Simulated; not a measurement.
## Molecular dynamics of CH₄F₃GeO (part 1 of 4)

The run: molecular dynamics of CH₄F₃GeO, multiplicity 2. Method and program: UKS PBE/def2-SVP.

It belongs to a series of runs on one base structure; here: dynamics from the highest image of the converged band. Figures and captions count atoms from 1; the log counts them from 0 in places.

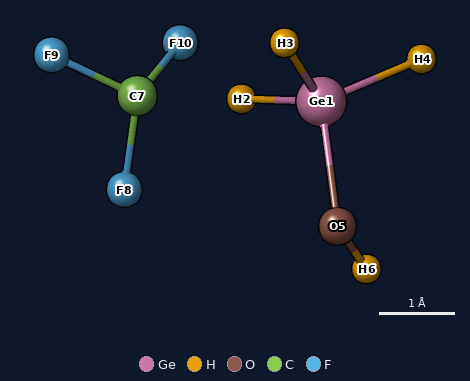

*The starting structure (ball-and-stick view, seen at a tilt; atoms are numbered from 1 in the order of the input). Sticks mark near contacts.*

Bond lengths as drawn: C–F 1.33 Å, Ge–H 1.55 to 1.58 Å, Ge–O 1.80 Å and H–O 0.97 Å.

**Input**
```yaml
crystal:
  periodic: [false, false, false]
  atoms:
    - { symbol: Ge, position_ang: [0.01072, -0.062374, -0.13716] }
    - { symbol: H, position_ang: [0.080873, -0.039631, 1.438304] }
    - { symbol: H, position_ang: [1.42753, 0.007027, -0.751337] }
    - { symbol: H, position_ang: [-0.877772, 1.119193, -0.630631] }
    - { symbol: O, position_ang: [-0.637366, -1.639123, -0.729584] }
    - { symbol: H, position_ang: [-1.567461, -1.752311, -0.460209] }
    - { symbol: C, position_ang: [0.057894, 0.056392, 3.644611] }
    - { symbol: F, position_ang: [-0.685655, -0.964805, 4.063073] }
    - { symbol: F, position_ang: [1.298509, -0.032325, 4.115084] }
    - { symbol: F, position_ang: [-0.497673, 1.218358, 3.98105] }
magnetization:
  spin_polarized: true
  initial_magnetization: 1
basis:
  gaussian: { orbitals: def2-SVP }
hamiltonian:
  xc: pbe
md:
  timestep: 0.5
  n_steps: 200
  ensemble: nve
  temperature: 100.0
  initial_velocities: maxwell_boltzmann
  seed: 7167
```

Run on 4 threads of Arm Neoverse N1, 24 GiB of memory available, shared host.

Launch command:
```bash
dft run input.yaml --threads 4 --pin off --max-ram 5120MiB --backend cpu --events-out ev --progress --plain --runs-dir out
```

**Output**
```
Engine: dft, aarch64-unknown-linux-gnu
Functional definition: PBE
  parameter kappa = 0.804
  parameter beta = 0.06672455060314922
  exchange = pbe_x(kappa = kappa, mu = beta*pi^2/3)
  correlation = pbe_c(beta = beta)
1328 factors; their error is unknown
mean field evaluation 1: about -67773.9135 eV, gradient 4.6e1 eV
mean field evaluation 2: about -67704.4715 eV, gradient 1.2e2 eV
mean field evaluation 4: about -67780.5590 eV, gradient 7.1e0 eV
mean field evaluation 8: about -67780.7017 eV, gradient 3.1e-1 eV
mean field evaluation 16: about -67780.6204 eV, gradient 3.4e-4 eV
mean field -67780.62040473 eV, -2490.8918565190 hartree, gradient 3.5e-5 eV, S^2 0.751582; 0 other end points of the search recorded, 0 dependent functions left out
the calculation of the forces begins
reference -67780.62043597 eV, -2490.8918576672 hartree; 39, 38 occupied and 83, 84 virtual orbitals, 1328 factors
md step     0: t =     0.00 fs  T =   100.0 K  F+E_penalty+E_count = -67780.62040473 eV  E_kin = 0.103408 eV  conserved = -67780.51699673 eV  (32 SCF iters)
these checks for a lower state are left out or cut short: starts, cluster_reference, orbital_swaps, neighbouring_geometries, increment
1328 factors; their error is unknown
mean field -67780.61948890 eV, -2490.8918228632 hartree, gradient 2.4e-5 eV, S^2 0.751617; 0 other end points of the search recorded, 0 dependent functions left out
the calculation of the forces begins
reference -67780.61952015 eV, -2490.8918240114 hartree; 39, 38 occupied and 83, 84 virtual orbitals, 1328 factors
md step     1: t =     0.50 fs  T =    99.1 K  F+E_penalty+E_count = -67780.61948890 eV  E_kin = 0.102501 eV  conserved = -67780.51698750 eV  (32 SCF iters)
[... from here on the SCF iterations and repeated set-up lines of each step are left out, up to the last step ...]
md step     2: t =     1.00 fs  T =    96.5 K  F+E_penalty+E_count = -67780.61678831 eV  E_kin = 0.099821 eV  conserved = -67780.51696781 eV  (32 SCF iters)
md step     3: t =     1.50 fs  T =    92.5 K  F+E_penalty+E_count = -67780.61259999 eV  E_kin = 0.095658 eV  conserved = -67780.51694209 eV  (32 SCF iters)
md step     4: t =     2.00 fs  T =    87.4 K  F+E_penalty+E_count = -67780.60732072 eV  E_kin = 0.090405 eV  conserved = -67780.51691573 eV  (32 SCF iters)
md step     5: t =     2.50 fs  T =    81.7 K  F+E_penalty+E_count = -67780.60137333 eV  E_kin = 0.084483 eV  conserved = -67780.51688995 eV  (32 SCF iters)
md step     6: t =     3.00 fs  T =    75.7 K  F+E_penalty+E_count = -67780.59515738 eV  E_kin = 0.078289 eV  conserved = -67780.51686860 eV  (32 SCF iters)
md step     7: t =     3.50 fs  T =    69.8 K  F+E_penalty+E_count = -67780.58901065 eV  E_kin = 0.072159 eV  conserved = -67780.51685176 eV  (28 SCF iters)
md step     8: t =     4.00 fs  T =    64.2 K  F+E_penalty+E_count = -67780.58320555 eV  E_kin = 0.066368 eV  conserved = -67780.51683802 eV  (28 SCF iters)
md step     9: t =     4.50 fs  T =    59.1 K  F+E_penalty+E_count = -67780.57796324 eV  E_kin = 0.061137 eV  conserved = -67780.51682640 eV  (27 SCF iters)
md step    10: t =     5.00 fs  T =    54.8 K  F+E_penalty+E_count = -67780.57347033 eV  E_kin = 0.056654 eV  conserved = -67780.51681634 eV  (27 SCF iters)
md step    11: t =     5.50 fs  T =    51.3 K  F+E_penalty+E_count = -67780.56988691 eV  E_kin = 0.053078 eV  conserved = -67780.51680857 eV  (27 SCF iters)
md step    12: t =     6.00 fs  T =    48.9 K  F+E_penalty+E_count = -67780.56733565 eV  E_kin = 0.050531 eV  conserved = -67780.51680475 eV  (26 SCF iters)
md step    13: t =     6.50 fs  T =    47.5 K  F+E_penalty+E_count = -67780.56587500 eV  E_kin = 0.049068 eV  conserved = -67780.51680703 eV  (26 SCF iters)
md step    14: t =     7.00 fs  T =    47.0 K  F+E_penalty+E_count = -67780.56546795 eV  E_kin = 0.048652 eV  conserved = -67780.51681635 eV  (26 SCF iters)
md step    15: t =     7.50 fs  T =    47.5 K  F+E_penalty+E_count = -67780.56596572 eV  E_kin = 0.049134 eV  conserved = -67780.51683212 eV  (27 SCF iters)
md step    16: t =     8.00 fs  T =    48.6 K  F+E_penalty+E_count = -67780.56711780 eV  E_kin = 0.050265 eV  conserved = -67780.51685231 eV  (28 SCF iters)
md step    17: t =     8.50 fs  T =    50.0 K  F+E_penalty+E_count = -67780.56860861 eV  E_kin = 0.051735 eV  conserved = -67780.51687316 eV  (27 SCF iters)
md step    18: t =     9.00 fs  T =    51.5 K  F+E_penalty+E_count = -67780.57011307 eV  E_kin = 0.053221 eV  conserved = -67780.51689163 eV  (29 SCF iters)
md step    19: t =     9.50 fs  T =    52.6 K  F+E_penalty+E_count = -67780.57134796 eV  E_kin = 0.054444 eV  conserved = -67780.51690396 eV  (29 SCF iters)
md step    20: t =    10.00 fs  T =    53.4 K  F+E_penalty+E_count = -67780.57211630 eV  E_kin = 0.055205 eV  conserved = -67780.51691130 eV  (33 SCF iters)
md step    21: t =    10.50 fs  T =    53.6 K  F+E_penalty+E_count = -67780.57231841 eV  E_kin = 0.055406 eV  conserved = -67780.51691230 eV  (33 SCF iters)
md step    22: t =    11.00 fs  T =    53.2 K  F+E_penalty+E_count = -67780.57195739 eV  E_kin = 0.055050 eV  conserved = -67780.51690750 eV  (33 SCF iters)
md step    23: t =    11.50 fs  T =    52.4 K  F+E_penalty+E_count = -67780.57112910 eV  E_kin = 0.054231 eV  conserved = -67780.51689793 eV  (33 SCF iters)
md step    24: t =    12.00 fs  T =    51.4 K  F+E_penalty+E_count = -67780.57000861 eV  E_kin = 0.053125 eV  conserved = -67780.51688337 eV  (34 SCF iters)
md step    25: t =    12.50 fs  T =    50.3 K  F+E_penalty+E_count = -67780.56884039 eV  E_kin = 0.051975 eV  conserved = -67780.51686535 eV  (28 SCF iters)
md step    26: t =    13.00 fs  T =    49.4 K  F+E_penalty+E_count = -67780.56791994 eV  E_kin = 0.051075 eV  conserved = -67780.51684542 eV  (28 SCF iters)
md step    27: t =    13.50 fs  T =    49.1 K  F+E_penalty+E_count = -67780.56756796 eV  E_kin = 0.050742 eV  conserved = -67780.51682628 eV  (27 SCF iters)
md step    28: t =    14.00 fs  T =    49.6 K  F+E_penalty+E_count = -67780.56808823 eV  E_kin = 0.051277 eV  conserved = -67780.51681162 eV  (27 SCF iters)
md step    29: t =    14.50 fs  T =    51.2 K  F+E_penalty+E_count = -67780.56971045 eV  E_kin = 0.052905 eV  conserved = -67780.51680555 eV  (27 SCF iters)
md step    30: t =    15.00 fs  T =    53.9 K  F+E_penalty+E_count = -67780.57252764 eV  E_kin = 0.055716 eV  conserved = -67780.51681134 eV  (26 SCF iters)
md step    31: t =    15.50 fs  T =    57.7 K  F+E_penalty+E_count = -67780.57644620 eV  E_kin = 0.059616 eV  conserved = -67780.51683004 eV  (26 SCF iters)
md step    32: t =    16.00 fs  T =    62.2 K  F+E_penalty+E_count = -67780.58116972 eV  E_kin = 0.064310 eV  conserved = -67780.51685973 eV  (27 SCF iters)
md step    33: t =    16.50 fs  T =    67.0 K  F+E_penalty+E_count = -67780.58622997 eV  E_kin = 0.069335 eV  conserved = -67780.51689532 eV  (33 SCF iters)
md step    34: t =    17.00 fs  T =    71.7 K  F+E_penalty+E_count = -67780.59106527 eV  E_kin = 0.074135 eV  conserved = -67780.51693013 eV  (33 SCF iters)
md step    35: t =    17.50 fs  T =    75.6 K  F+E_penalty+E_count = -67780.59512550 eV  E_kin = 0.078168 eV  conserved = -67780.51695714 eV  (33 SCF iters)
md step    36: t =    18.00 fs  T =    78.3 K  F+E_penalty+E_count = -67780.59797675 eV  E_kin = 0.081004 eV  conserved = -67780.51697227 eV  (33 SCF iters)
md step    37: t =    18.50 fs  T =    79.7 K  F+E_penalty+E_count = -67780.59937082 eV  E_kin = 0.082397 eV  conserved = -67780.51697369 eV  (32 SCF iters)
md step    38: t =    19.00 fs  T =    79.6 K  F+E_penalty+E_count = -67780.59926942 eV  E_kin = 0.082306 eV  conserved = -67780.51696355 eV  (33 SCF iters)
md step    39: t =    19.50 fs  T =    78.2 K  F+E_penalty+E_count = -67780.59781670 eV  E_kin = 0.080871 eV  conserved = -67780.51694555 eV  (32 SCF iters)
md step    40: t =    20.00 fs  T =    75.8 K  F+E_penalty+E_count = -67780.59528147 eV  E_kin = 0.078357 eV  conserved = -67780.51692419 eV  (32 SCF iters)
md step    41: t =    20.50 fs  T =    72.6 K  F+E_penalty+E_count = -67780.59198984 eV  E_kin = 0.075086 eV  conserved = -67780.51690421 eV  (32 SCF iters)
md step    42: t =    21.00 fs  T =    69.0 K  F+E_penalty+E_count = -67780.58826465 eV  E_kin = 0.071379 eV  conserved = -67780.51688544 eV  (32 SCF iters)
md step    43: t =    21.50 fs  T =    65.3 K  F+E_penalty+E_count = -67780.58440035 eV  E_kin = 0.067531 eV  conserved = -67780.51686933 eV  (32 SCF iters)
md step    44: t =    22.00 fs  T =    61.7 K  F+E_penalty+E_count = -67780.58065228 eV  E_kin = 0.063797 eV  conserved = -67780.51685500 eV  (27 SCF iters)
md step    45: t =    22.50 fs  T =    58.4 K  F+E_penalty+E_count = -67780.57724934 eV  E_kin = 0.060407 eV  conserved = -67780.51684186 eV  (27 SCF iters)
md step    46: t =    23.00 fs  T =    55.7 K  F+E_penalty+E_count = -67780.57440507 eV  E_kin = 0.057576 eV  conserved = -67780.51682942 eV  (25 SCF iters)
md step    47: t =    23.50 fs  T =    53.7 K  F+E_penalty+E_count = -67780.57231827 eV  E_kin = 0.055499 eV  conserved = -67780.51681913 eV  (26 SCF iters)
md step    48: t =    24.00 fs  T =    52.5 K  F+E_penalty+E_count = -67780.57115192 eV  E_kin = 0.054339 eV  conserved = -67780.51681315 eV  (26 SCF iters)
md step    49: t =    24.50 fs  T =    52.4 K  F+E_penalty+E_count = -67780.57099961 eV  E_kin = 0.054186 eV  conserved = -67780.51681355 eV  (27 SCF iters)
md step    50: t =    25.00 fs  T =    53.2 K  F+E_penalty+E_count = -67780.57185343 eV  E_kin = 0.055032 eV  conserved = -67780.51682127 eV  (27 SCF iters)
md step    51: t =    25.50 fs  T =    54.9 K  F+E_penalty+E_count = -67780.57359017 eV  E_kin = 0.056755 eV  conserved = -67780.51683529 eV  (28 SCF iters)
md step    52: t =    26.00 fs  T =    57.2 K  F+E_penalty+E_count = -67780.57598526 eV  E_kin = 0.059132 eV  conserved = -67780.51685348 eV  (28 SCF iters)
md step    53: t =    26.50 fs  T =    59.8 K  F+E_penalty+E_count = -67780.57874861 eV  E_kin = 0.061875 eV  conserved = -67780.51687340 eV  (28 SCF iters)
md step    54: t =    27.00 fs  T =    62.5 K  F+E_penalty+E_count = -67780.58156776 eV  E_kin = 0.064675 eV  conserved = -67780.51689268 eV  (33 SCF iters)
md step    55: t =    27.50 fs  T =    65.0 K  F+E_penalty+E_count = -67780.58414331 eV  E_kin = 0.067234 eV  conserved = -67780.51690899 eV  (33 SCF iters)
md step    56: t =    28.00 fs  T =    67.0 K  F+E_penalty+E_count = -67780.58621369 eV  E_kin = 0.069290 eV  conserved = -67780.51692401 eV  (33 SCF iters)
md step    57: t =    28.50 fs  T =    68.3 K  F+E_penalty+E_count = -67780.58755663 eV  E_kin = 0.070620 eV  conserved = -67780.51693626 eV  (33 SCF iters)
md step    58: t =    29.00 fs  T =    68.7 K  F+E_penalty+E_count = -67780.58799936 eV  E_kin = 0.071055 eV  conserved = -67780.51694475 eV  (33 SCF iters)
md step    59: t =    29.50 fs  T =    68.2 K  F+E_penalty+E_count = -67780.58743280 eV  E_kin = 0.070485 eV  conserved = -67780.51694749 eV  (33 SCF iters)
md step    60: t =    30.00 fs  T =    66.6 K  F+E_penalty+E_count = -67780.58584076 eV  E_kin = 0.068899 eV  conserved = -67780.51694177 eV  (34 SCF iters)
md step    61: t =    30.50 fs  T =    64.2 K  F+E_penalty+E_count = -67780.58333803 eV  E_kin = 0.066412 eV  conserved = -67780.51692588 eV  (33 SCF iters)
md step    62: t =    31.00 fs  T =    61.2 K  F+E_penalty+E_count = -67780.58019860 eV  E_kin = 0.063299 eV  conserved = -67780.51689932 eV  (33 SCF iters)
md step    63: t =    31.50 fs  T =    58.0 K  F+E_penalty+E_count = -67780.57685766 eV  E_kin = 0.059993 eV  conserved = -67780.51686489 eV  (33 SCF iters)
md step    64: t =    32.00 fs  T =    55.2 K  F+E_penalty+E_count = -67780.57386700 eV  E_kin = 0.057039 eV  conserved = -67780.51682840 eV  (27 SCF iters)
md step    65: t =    32.50 fs  T =    53.2 K  F+E_penalty+E_count = -67780.57180374 eV  E_kin = 0.055006 eV  conserved = -67780.51679788 eV  (32 SCF iters)
md step    66: t =    33.00 fs  T =    52.6 K  F+E_penalty+E_count = -67780.57114765 eV  E_kin = 0.054367 eV  conserved = -67780.51678100 eV  (26 SCF iters)
md step    67: t =    33.50 fs  T =    53.6 K  F+E_penalty+E_count = -67780.57216295 eV  E_kin = 0.055380 eV  conserved = -67780.51678284 eV  (26 SCF iters)
md step    68: t =    34.00 fs  T =    56.1 K  F+E_penalty+E_count = -67780.57482239 eV  E_kin = 0.058019 eV  conserved = -67780.51680332 eV  (27 SCF iters)
md step    69: t =    34.50 fs  T =    59.9 K  F+E_penalty+E_count = -67780.57880442 eV  E_kin = 0.061966 eV  conserved = -67780.51683799 eV  (27 SCF iters)
md step    70: t =    35.00 fs  T =    64.5 K  F+E_penalty+E_count = -67780.58356297 eV  E_kin = 0.066684 eV  conserved = -67780.51687898 eV  (27 SCF iters)
md step    71: t =    35.50 fs  T =    69.2 K  F+E_penalty+E_count = -67780.58844852 eV  E_kin = 0.071531 eV  conserved = -67780.51691777 eV  (33 SCF iters)
md step    72: t =    36.00 fs  T =    73.4 K  F+E_penalty+E_count = -67780.59283948 eV  E_kin = 0.075892 eV  conserved = -67780.51694772 eV  (32 SCF iters)
md step    73: t =    36.50 fs  T =    76.7 K  F+E_penalty+E_count = -67780.59624579 eV  E_kin = 0.079280 eV  conserved = -67780.51696544 eV  (32 SCF iters)
md step    74: t =    37.00 fs  T =    78.7 K  F+E_penalty+E_count = -67780.59836263 eV  E_kin = 0.081391 eV  conserved = -67780.51697124 eV  (33 SCF iters)
md step    75: t =    37.50 fs  T =    79.4 K  F+E_penalty+E_count = -67780.59907131 eV  E_kin = 0.082104 eV  conserved = -67780.51696720 eV  (32 SCF iters)
md step    76: t =    38.00 fs  T =    78.8 K  F+E_penalty+E_count = -67780.59840548 eV  E_kin = 0.081449 eV  conserved = -67780.51695672 eV  (32 SCF iters)
md step    77: t =    38.50 fs  T =    76.9 K  F+E_penalty+E_count = -67780.59650196 eV  E_kin = 0.079559 eV  conserved = -67780.51694273 eV  (32 SCF iters)
md step    78: t =    39.00 fs  T =    74.1 K  F+E_penalty+E_count = -67780.59355890 eV  E_kin = 0.076631 eV  conserved = -67780.51692788 eV  (33 SCF iters)
md step    79: t =    39.50 fs  T =    70.5 K  F+E_penalty+E_count = -67780.58980705 eV  E_kin = 0.072897 eV  conserved = -67780.51691055 eV  (32 SCF iters)
md step    80: t =    40.00 fs  T =    66.4 K  F+E_penalty+E_count = -67780.58550833 eV  E_kin = 0.068617 eV  conserved = -67780.51689179 eV  (32 SCF iters)
md step    81: t =    40.50 fs  T =    62.0 K  F+E_penalty+E_count = -67780.58095218 eV  E_kin = 0.064080 eV  conserved = -67780.51687201 eV  (28 SCF iters)
md step    82: t =    41.00 fs  T =    57.6 K  F+E_penalty+E_count = -67780.57645172 eV  E_kin = 0.059600 eV  conserved = -67780.51685168 eV  (28 SCF iters)
md step    83: t =    41.50 fs  T =    53.7 K  F+E_penalty+E_count = -67780.57232677 eV  E_kin = 0.055494 eV  conserved = -67780.51683307 eV  (27 SCF iters)
md step    84: t =    42.00 fs  T =    50.3 K  F+E_penalty+E_count = -67780.56886904 eV  E_kin = 0.052050 eV  conserved = -67780.51681900 eV  (27 SCF iters)
md step    85: t =    42.50 fs  T =    47.9 K  F+E_penalty+E_count = -67780.56630142 eV  E_kin = 0.049490 eV  conserved = -67780.51681126 eV  (26 SCF iters)
md step    86: t =    43.00 fs  T =    46.4 K  F+E_penalty+E_count = -67780.56474746 eV  E_kin = 0.047937 eV  conserved = -67780.51681041 eV  (26 SCF iters)
md step    87: t =    43.50 fs  T =    45.8 K  F+E_penalty+E_count = -67780.56422186 eV  E_kin = 0.047406 eV  conserved = -67780.51681559 eV  (33 SCF iters)
md step    88: t =    44.00 fs  T =    46.2 K  F+E_penalty+E_count = -67780.56464451 eV  E_kin = 0.047820 eV  conserved = -67780.51682481 eV  (27 SCF iters)
md step    89: t =    44.50 fs  T =    47.4 K  F+E_penalty+E_count = -67780.56586999 eV  E_kin = 0.049034 eV  conserved = -67780.51683635 eV  (28 SCF iters)
md step    90: t =    45.00 fs  T =    49.2 K  F+E_penalty+E_count = -67780.56771608 eV  E_kin = 0.050867 eV  conserved = -67780.51684924 eV  (28 SCF iters)
md step    91: t =    45.50 fs  T =    51.4 K  F+E_penalty+E_count = -67780.56997986 eV  E_kin = 0.053117 eV  conserved = -67780.51686332 eV  (28 SCF iters)
md step    92: t =    46.00 fs  T =    53.7 K  F+E_penalty+E_count = -67780.57243962 eV  E_kin = 0.055560 eV  conserved = -67780.51687959 eV  (28 SCF iters)
md step    93: t =    46.50 fs  T =    56.0 K  F+E_penalty+E_count = -67780.57484645 eV  E_kin = 0.057948 eV  conserved = -67780.51689798 eV  (28 SCF iters)
md step    94: t =    47.00 fs  T =    58.0 K  F+E_penalty+E_count = -67780.57692255 eV  E_kin = 0.060006 eV  conserved = -67780.51691639 eV  (34 SCF iters)
md step    95: t =    47.50 fs  T =    59.4 K  F+E_penalty+E_count = -67780.57838228 eV  E_kin = 0.061448 eV  conserved = -67780.51693423 eV  (34 SCF iters)
md step    96: t =    48.00 fs  T =    60.0 K  F+E_penalty+E_count = -67780.57896720 eV  E_kin = 0.062021 eV  conserved = -67780.51694652 eV  (34 SCF iters)
md step    97: t =    48.50 fs  T =    59.5 K  F+E_penalty+E_count = -67780.57851075 eV  E_kin = 0.061562 eV  conserved = -67780.51694901 eV  (34 SCF iters)
md step    98: t =    49.00 fs  T =    58.1 K  F+E_penalty+E_count = -67780.57700185 eV  E_kin = 0.060063 eV  conserved = -67780.51693839 eV  (34 SCF iters)
md step    99: t =    49.50 fs  T =    55.8 K  F+E_penalty+E_count = -67780.57463179 eV  E_kin = 0.057717 eV  conserved = -67780.51691456 eV  (34 SCF iters)
md step   100: t =    50.00 fs  T =    53.1 K  F+E_penalty+E_count = -67780.57179737 eV  E_kin = 0.054917 eV  conserved = -67780.51688055 eV  (34 SCF iters)
md step   101: t =    50.50 fs  T =    50.5 K  F+E_penalty+E_count = -67780.56905038 eV  E_kin = 0.052208 eV  conserved = -67780.51684257 eV  (34 SCF iters)
md step   102: t =    51.00 fs  T =    48.5 K  F+E_penalty+E_count = -67780.56699639 eV  E_kin = 0.050187 eV  conserved = -67780.51680905 eV  (27 SCF iters)
md step   103: t =    51.50 fs  T =    47.8 K  F+E_penalty+E_count = -67780.56616546 eV  E_kin = 0.049378 eV  conserved = -67780.51678785 eV  (28 SCF iters)
md step   104: t =    52.00 fs  T =    48.5 K  F+E_penalty+E_count = -67780.56689259 eV  E_kin = 0.050109 eV  conserved = -67780.51678376 eV  (27 SCF iters)
md step   105: t =    52.50 fs  T =    50.7 K  F+E_penalty+E_count = -67780.56924384 eV  E_kin = 0.052446 eV  conserved = -67780.51679735 eV  (26 SCF iters)
```

The PBE/def2-SVP dynamics run behind this (10 atoms in its input) took 10 min (wall time) on 4 threads of Arm Neoverse N1. The machine was shared with other jobs. The program was a development build.
